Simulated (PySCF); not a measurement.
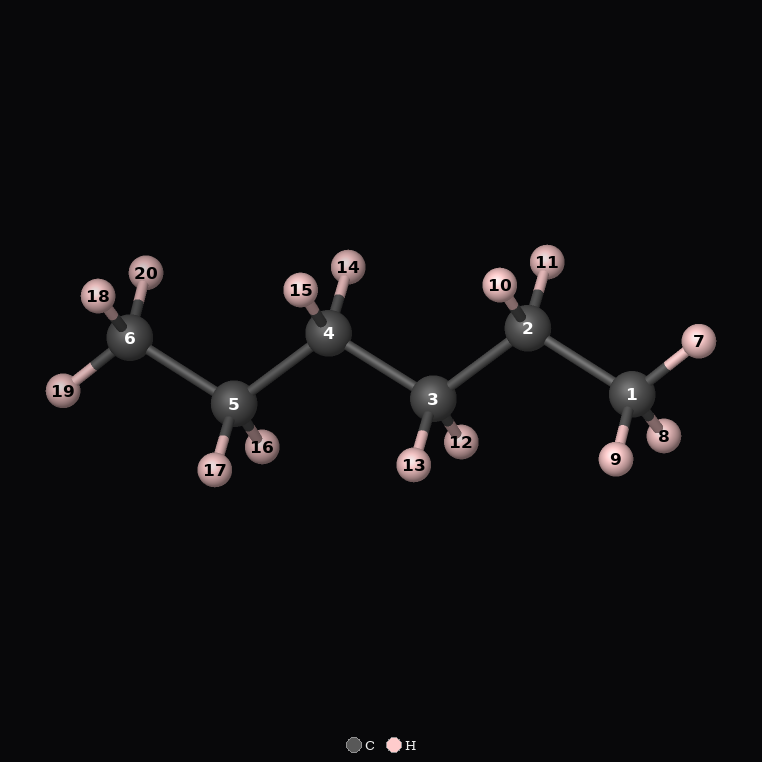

Atoms carry their numbers in the input. The computed structure is the end point of a PBE0-D3(BJ)/def2-SVP optimisation. No frequency run is at hand to confirm it as a minimum.

List the bonds and their lengths. Leave out bonds to hydrogen.

| bond | length (Å) | order |
| --- | --- | --- |
| C1–C2 | 1.520 | single |
| C2–C3 | 1.523 | single |
| C3–C4 | 1.522 | single |
| C4–C5 | 1.523 | single |
| C5–C6 | 1.520 | single |

Time and hardware: the PBE0-D3(BJ)/def2-SVP geometry optimisation behind this (20 atoms in its input) took 24 s of wall time on one thread (processor not recorded).
